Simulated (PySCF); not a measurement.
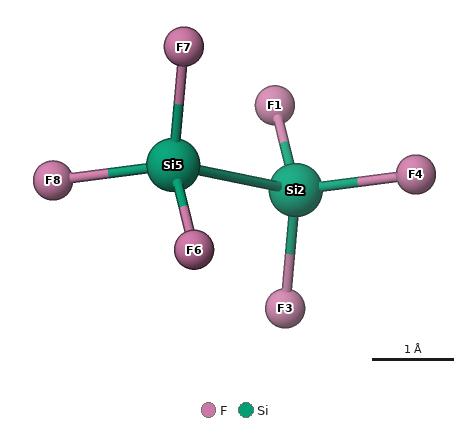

The structure as given in the input (ball-and-stick view, seen at a tilt; atoms are numbered from 1 in the order of the input). Bond lengths as drawn: F–Si 1.59 Å and Si–Si 2.32 Å.

## Run report: Si₂F₆, frequency calculation

- system: Si₂F₆, SMILES F[Si](F)(F)[Si](F)(F)F
- method: PBE0/pcSseg-1 displacements along normal modes, gas phase (PySCF 2.14.0)

The input sets isotopic masses.

**Input**
```
{"job": {"xc": "PBE0", "basis": "pcSseg-1", "grid": 2, "temperatures": [250, 350], "kind": "vib", "mass_numbers": [19, 29, 19, 19, 28, 19, 19, 19]}, "charge": 0, "multiplicity": 1}
F      1.808740    -0.560176    -1.274515
Si     1.159208    -0.010941     0.073795
F      1.617193    -0.951348     1.276706
F      1.725787     1.455023     0.341248
Si    -1.150148     0.020382    -0.098374
F     -1.799664     0.569305     1.250074
F     -1.608291     0.960981    -1.301074
F     -1.716596    -1.445577    -0.366120
```

The first line tells a small driver script what to run in PySCF; the rest is the geometry in Å.

Run as:
```bash
OMP_NUM_THREADS=1 python <driver script> task.json out
```

**Output**
```
mode    cm-1    km/mol   phi_rrr   E(+)/cm-1  E(-)/cm-1
  1     30.87     0.03       0.1       6.53       6.58
  2     95.75     5.16      -0.1      17.51      17.49
  3    106.34     4.11       0.1      19.22      19.14
  4    188.54     0.00      -2.1      33.68      34.23
  5    190.69     0.00      -3.0      34.32      34.36
  6    213.83     0.00     -10.0      38.13      38.86
  7    291.08    30.93      -0.4      52.45      52.44
  8    294.45    30.97      -0.7      52.96      53.05
  9    320.77     0.01       7.0      58.32      57.24
 10    325.50     0.01      -6.0      58.26      58.89
 11    386.57   219.87       0.0      69.60      69.61
 12    536.31     0.03      31.0      97.67      95.43
 13    797.36   255.64      -6.0     143.35     143.78
 14    896.09     0.33      38.1     162.69     159.92
 15    958.18    34.75     -27.1     171.45     173.80
 16    959.41    35.21     108.6     176.79     168.90
 17    971.55   305.45       2.4     175.08     175.00
 18    972.80   306.11      90.5     178.52     172.02
```

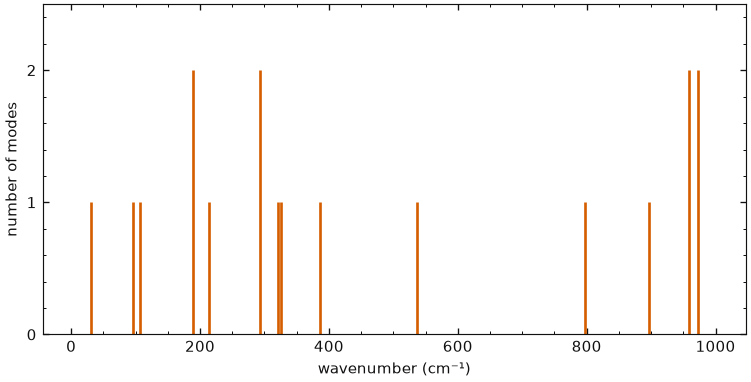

Harmonic vibrational wavenumbers from the force constants; neighbouring modes closer than 4 cm⁻¹ are counted in one stick. 18 modes from 31 to 973 cm⁻¹, none imaginary.

**Key numbers**

- outcome: converged
- wavenumbers, lowest and highest: 31 and 973 cm⁻¹
- hardware: 1 CPU thread, shared host
- wall time: 5.9 min
- peak memory: 0.77 GiB

Hardware: one thread of AMD EPYC 9R45. The machine was shared with other jobs.
